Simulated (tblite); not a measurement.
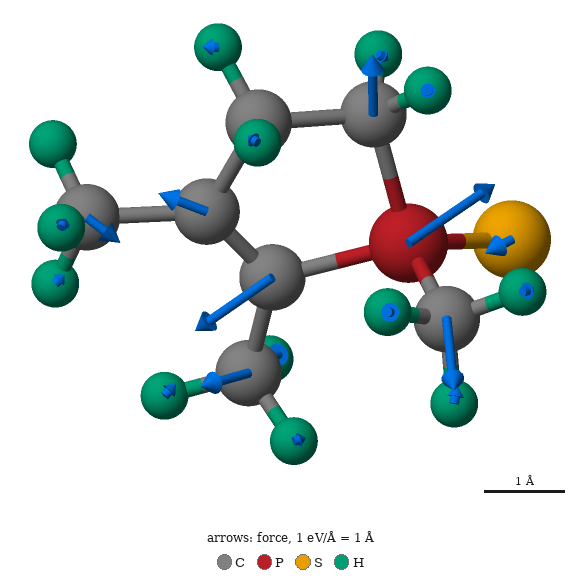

Starting geometry of C7H13PS with the computed forces as blue arrows. The picture is a ball-and-stick view, seen at a tilt.

The calculation used GFN2-xTB geometry optimisation, gas phase (tblite 0.8.0). 

Is this structure relaxed? If not, where do the atoms go?

Answer. It isn't relaxed: the largest force vector, on the P atom, is 1.54 eV/Å. The final displacements have little in common with the starting forces (cosine between the two patterns 0.03). The atom that moves furthest after the best rigid fit is an H atom (0.93 Å). Largest moves by element: H 0.93 Å, S 0.17 Å, C 0.17 Å, P 0.05 Å. Some distances before and after: C–P 1.793 → 1.841 Å, C–P 1.779 → 1.822 Å, C–P 1.818 → 1.850 Å, C–C 1.510 → 1.493 Å. Among the angles between lasting bonds that change: C–P–S 123.4° → 118.5°, H–C–H 107.4° → 110.5°, P–C–H 111.2° → 108.3°. Groups turn about C–C by about 50°. The energy falls by 14.7 kJ/mol in 140 geometry steps. Cost: 2.2 s on 1 thread of Arm Neoverse N1 (shared host).
